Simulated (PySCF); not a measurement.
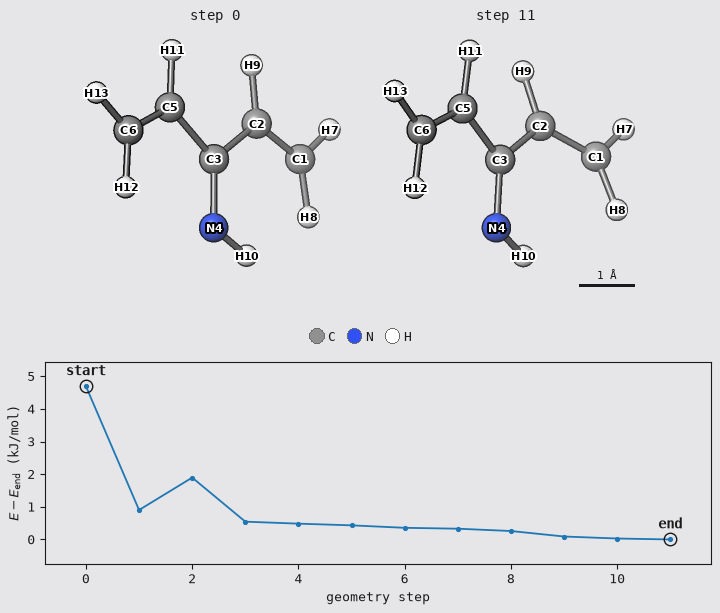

First and last geometry of a relaxation of C5H7N, with the history of the run. A ball-and-stick model, seen from a free direction.

The start comes from MMFF94s.

Theory: PBE0-D3(BJ)/def2-SVP geometry optimisation, gas phase (PySCF 2.14.0, density-fitted response routines). 

**What do the curves and the structures tell?**

It converged. H8 moves most after the best rigid fit: 0.52 Å. Largest moves by element: H 0.52 Å, N 0.17 Å, C 0.17 Å. Some distances before and after: C3–N4 1.291 → 1.278 Å, C1–H8 1.083 → 1.095 Å, C5–H11 1.083 → 1.095 Å, C2–H9 1.086 → 1.096 Å. Among the angles between lasting bonds that change: C2–C3–C5 113.3° → 115.4°, C3–C5–H11 118.8° → 116.7°, C2–C1–H8 123.7° → 121.6°. Among other motions, groups turn about C2–C3 by about 25°. After 11 geometry steps the energy has fallen by 4.69 kJ/mol. Cost: 57 s on 1 thread of Intel(R) Xeon(R) Platinum 8375C CPU @ 2.90GHz, with other jobs on the host.
